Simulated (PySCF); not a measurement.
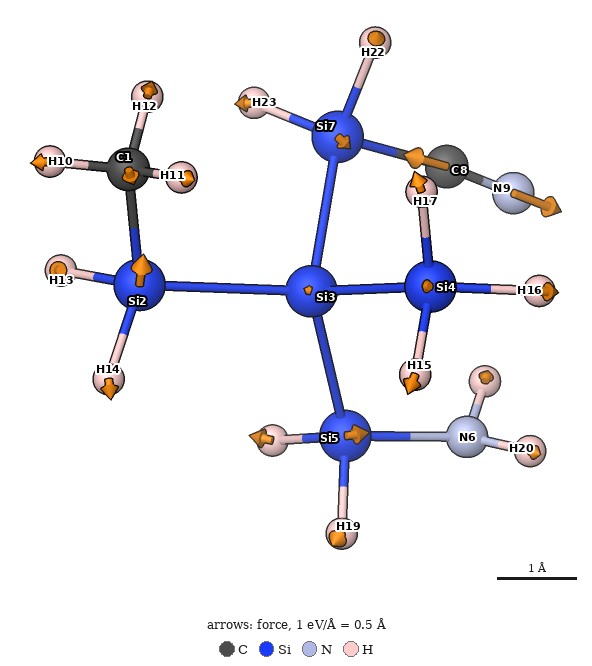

Starting geometry of C₂H₁₄N₂Si₅ with the computed forces as orange arrows. Style: ball-and-stick. Shown from a free direction.

The start comes from GFN2-xTB.

The calculation used PySCF, PBE0-D3(BJ)/def2-SVP geometry optimisation, gas phase. 

What follows when this structure is relaxed?

Answer. It isn't relaxed: the largest force vector, on an N atom, is 1.71 eV/Å. The final displacements have little in common with the starting forces (cosine between the two patterns 0.05). Over 13 geometry steps the energy falls by 24.3 kJ/mol. The largest move after the best rigid fit is that of an H atom, 0.54 Å. By element the largest moves are H 0.54 Å, N 0.33 Å, Si 0.23 Å, C 0.17 Å. Near-neighbour distances that change, for instance: H–Si 1.465 → 1.494 Å, Si–Si 2.360 → 2.338 Å, C–Si 1.900 → 1.884 Å, C–H 1.086 → 1.100 Å. Among the angles between lasting bonds that change: Si–Si–H 113.5° → 108.0°, N–Si–H 104.5° → 109.6°, Si–Si–Si 113.9° → 118.8°.

Cost: the PBE0-D3(BJ)/def2-SVP geometry optimisation behind this (23 atoms in its input) needed 6.2 min (wall time) on one thread of Intel Xeon 6975P-C, with a peak memory of 0.97 GiB. The host was shared with other jobs.
